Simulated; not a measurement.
# Layer-resolved density of states of Cl/Co(0001)

The density of states of Cl/Co(0001), projected onto the atoms of each layer (PBE, 6 × 6 k-points in the plane). Symbols along the top name the layers, the dashed line is the Fermi level. The brightest or darkest 1 % of values share one colour.

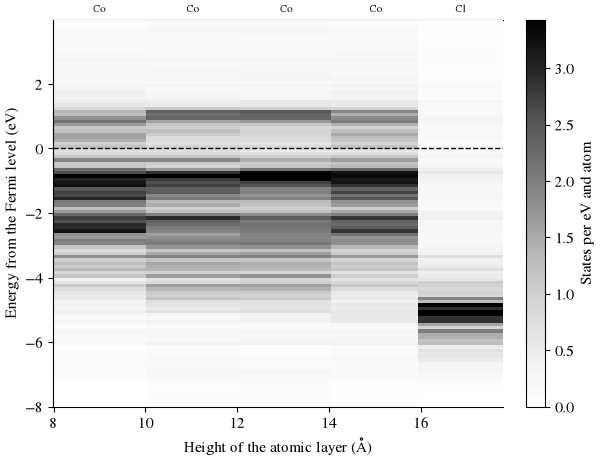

The filled Cl states in this window gather around −5.0 eV: 56 % of them lie within 0.75 eV of it. Within 1 eV of the Fermi level the Co layers at 9.0 and 15.0 Å have the most states, 1.67 per eV and atom, and the Cl layer at 16.9 Å (one atom a cell, where full layers have four) the fewest, 0.24. There is one Cl atom to 21.8 Å² of surface. Cl sits on the upper face alone, in fcc hollows; whether it would rather sit elsewhere isn't told here. The lower face is bare.

Values given without a source come from calculations.

The run (relaxation of atoms and DOS, PBE, spin-polarised, Co16Cl, 17 atoms, k-mesh 6×6×1, cutoff 420 eV) took 5.4 min on 4 threads of Arm Neoverse V1, shared host.
